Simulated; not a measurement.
## AcN: 7 runs along one coordinate

System: AcN (F-43m, 2 atoms in the cell).
Method: DFT PBEsol, scalar-relativistic, plane waves, PAW, no spin polarisation.

The 7 runs differ only in the geometry, by an even scaling of the cell at fixed fractional positions. The structure was built on a prototype by a generator; it need not be a known phase.

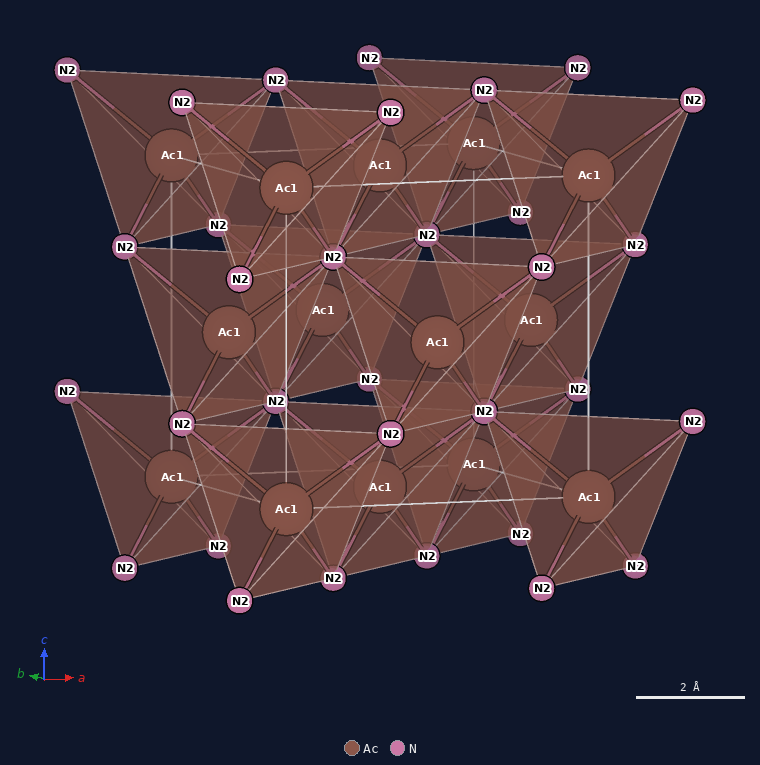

Figure 1. The structure of run 4 (polyhedral view of the cell 4 times as large as that of the calculation, set on its symmetry axes, seen slightly off an axis; polyhedra are completed across the faces of the cell; atoms are numbered from 1 in the order of the input).

**Input of run 4**
```yaml
crystal:
  lattice:
    - [0.0, 3.000491257, 3.000491257]
    - [3.000491257, 0.0, 3.000491257]
    - [3.000491257, 3.000491257, 0.0]
  atoms:
    - { symbol: Ac, position: [0.0, 0.0, 0.0] }
    - { symbol: "N", position: [0.25, 0.25, 0.25] }
basis:
  ecutwfc: 600
  ecutrho_ratio: 5
kpoints:
  mp_grid: { grid: [6, 6, 6] }
hamiltonian:
  xc: pbesol
scf:
  occupations: { method: gaussian, width: 0.05 }
output:
  forces: true
  stress: true
  eigenvalues: true
```

Command:
```bash
dft run input.yaml --threads 4 --pin off --max-ram 4096MiB --backend cpu --events-out ev --progress --plain --runs-dir out
```

Run 5 differs from it as follows:
```diff
-    - [0.0, 3.000491257, 3.000491257]
-    - [3.000491257, 0.0, 3.000491257]
-    - [3.000491257, 3.000491257, 0.0]
+    - [0.0, 3.0522340332, 3.0522340332]
+    - [3.0522340332, 0.0, 3.0522340332]
+    - [3.0522340332, 3.0522340332, 0.0]
```

**Results, with one run withheld**

```tsv
run	volume per atom (Å³)	free energy per atom, from the lowest run given (meV)	pressure (GPa)	gap on the mesh (eV)
1	24.000	0.00	−0.03	0.09
2	24.379	1.53	−1.25	0.09
3	25.663	26.22	−4.77	0.10
4	27.013	79.05	−7.64	0.09
5	28.435	?	?	?
6	29.932	259.12	−11.73	0.06
7	31.507	381.51	−13.09	0.03
```

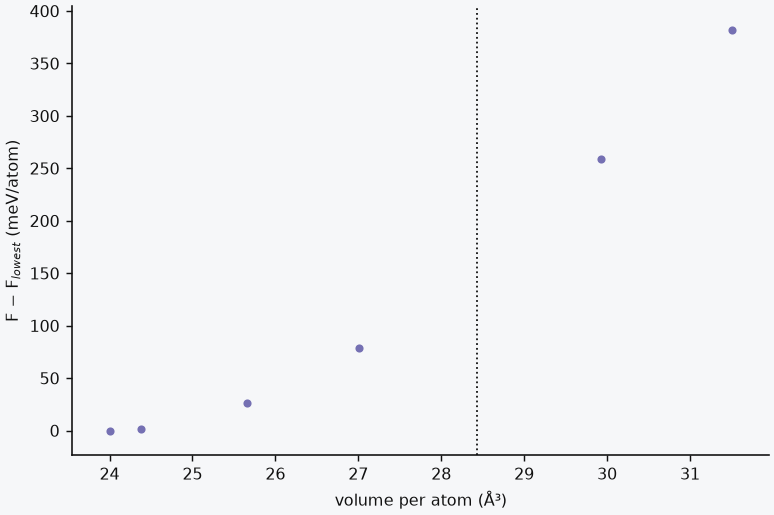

Figure 2. Free energy per atom of the runs given; the dotted line marks run 5.

Fit the runs given and predict run 5.

A cubic polynomial in V^(−2/3) (the Birch–Murnaghan form), fitted to the 6 runs given, misses them by at most 0.02 meV per atom. With x = V^(−2/3) − 0.11152 Å⁻², it reads F = 71.52 − 16538 x + 9.6292e+05 x² − 7.7718e+05 x³ (meV per atom). At run 5 it gives 157.51 meV per atom, and the run itself gives 157.50. The slope of the fit gives a pressure −dF/dV of −9.93 GPa there, and the run prints −9.93 GPa. The fit has no minimum inside this range. The gap on the mesh lies between 0.03 eV (run 7) and 0.10 eV (run 3); run 5 has 0.08 eV. These are gaps of this functional on this mesh, which can miss the band edges; they aren't the measured gap.

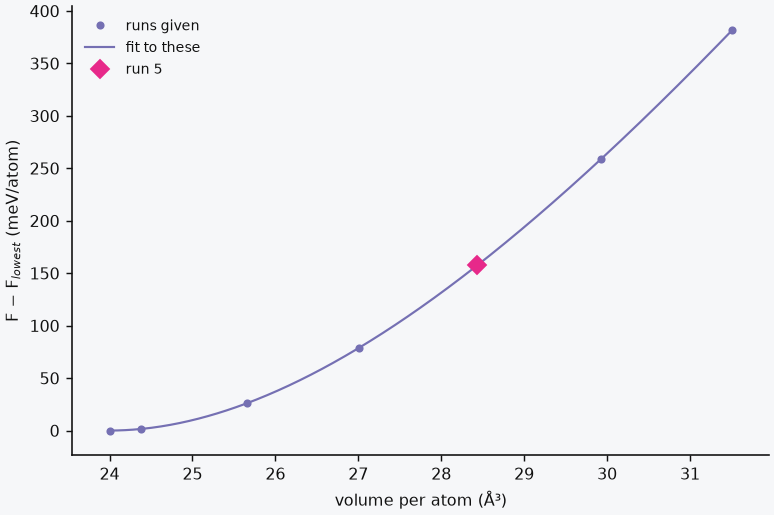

Figure 3. The fit and the withheld run.

**Output, shortened to warnings, some set-up lines, iterations and results (run 5)**
```
Basis set: ecut = 600 eV, 1917 PW (Γ), exchange–correlation on 80×80×80 points (8 copies of the dense FFT grid, shifted against one another)
Symmetry: 24 space group operations
k-points: 16 of 216 (time reversal used)
Initial density: superposition of atomic densities (chi_scale 0.1, normalization cell, long waves kept (reshape's long-wave potential 0.00 eV rms))
[...]
SCF iter   1: F=—  HF=-16239.105747 eV  |F-HF|=—  |Δ(HF+E_count)|=         —  Δρ=3.52e-2  dr2=1.36e0  ethr=3.10e-3  ⟨swp⟩=10.7  Hψ=2045  notcnv=0
SCF iter   2: F=—  HF=-16238.751429 eV  |F-HF|=—  |Δ(HF+E_count)|=   3.54e-1  Δρ=1.57e-2  dr2=1.68e-1  ethr=3.10e-3  ⟨swp⟩=4.3  Hψ=640  notcnv=0
SCF iter   3: F=—  HF=-16238.723269 eV  |F-HF|=—  |Δ(HF+E_count)|=   2.82e-2  Δρ=2.21e-3  dr2=3.25e-3  ethr=6.45e-4  ⟨swp⟩=3.9  Hψ=473  notcnv=0
SCF iter   4: F=—  HF=-16238.723721 eV  |F-HF|=—  |Δ(HF+E_count)|=   4.52e-4  Δρ=4.98e-4  dr2=5.95e-5  ethr=1.25e-5  ⟨swp⟩=2.0  Hψ=315  notcnv=0
SCF iter   5: F=—  HF=-16238.723774 eV  |F-HF|=—  |Δ(HF+E_count)|=   5.28e-5  Δρ=1.17e-4  dr2=9.44e-6  ethr=2.29e-7  ⟨swp⟩=2.0  Hψ=394  notcnv=0
SCF iter   6: F=-16238.723773 eV  HF=-16238.723773 eV  |F-HF|=6.80e-8  |Δ(HF+E_count)|=   5.64e-7  Δρ=1.73e-5  dr2=6.99e-8  ethr=3.85e-10  ⟨swp⟩=7.8  Hψ=1898  notcnv=0
SCF 1 converged in 6 iterations: F = -16238.723773 eV  dr2 = 6.99e-8
SCF converged after 6 iterations
Free energy (F): -16238.723773 eV
Harris-Foulkes:  -16238.723773 eV  (|F-HF|=6.80e-8)
Internal energy: -16238.723477 eV  (E = F + TS)
E sigma→0 (E₀):  -16238.723625 eV
Entropy (-TS):   -0.000296 eV (-0.148 meV/atom)
Fermi energy:    9.377666 eV
--- Per-component energies (eV) ---
  E_band       = -663.985917
  E_kinetic    = 520.546019
  E_local      = -3785.653836  (includes V_loc(G=0)·N_el)
  E_nonlocal   = 679.641375
  E_hartree    = 1337.216193
  E_xc         = -671.606062
  E_vxc        = -297.554072  (∫ρ·V_xc dr)
  E_paw        = -11600.592559  (= ΣΔE_a)
  E_vpaw       = -455.390809  (= ΣTr[D̂ρ^β])
  E_aug_tail   = 0.000669  (compensation charges beyond the density's cutoff)
  E_ewald      = -2718.541183
  E_core_change = 0.265908  (= ΣΔE_core)
  E_smearing   = -0.000296  (= −TS)
  E_closure    = -0.000000  (closes the sum)
  Σ components = -16238.723773   (vs F -16238.723773, Δ=0.00e0)
--- Forces (eV/Å), atoms counted from 1 ---
  atom   1  Ac     0.00000000     0.00000000    -0.00000000
  atom   2  N     -0.00000000     0.00000000     0.00000000
  max |Σ_I F_I| component: 2.41e-16 eV/Å
--- Stress (GPa, compression-positive) ---
       -9.934074       0.000000      -0.000000
        0.000000      -9.934074       0.000000
       -0.000000       0.000000      -9.934074
  P = ⅓ Tr σ = -9.9341 GPa (-99.341 kbar)
```

Notes: Spin–orbit coupling is left out, which matters for Ac.

Run times: 7 timed runs behind this (PBEsol single point; inputs of 2 atoms) needed 1.1 to 1.2 s of wall time each (median 1.2 s), on 4 threads of Arm Neoverse V1. The hosts were shared, and the program was a development build.
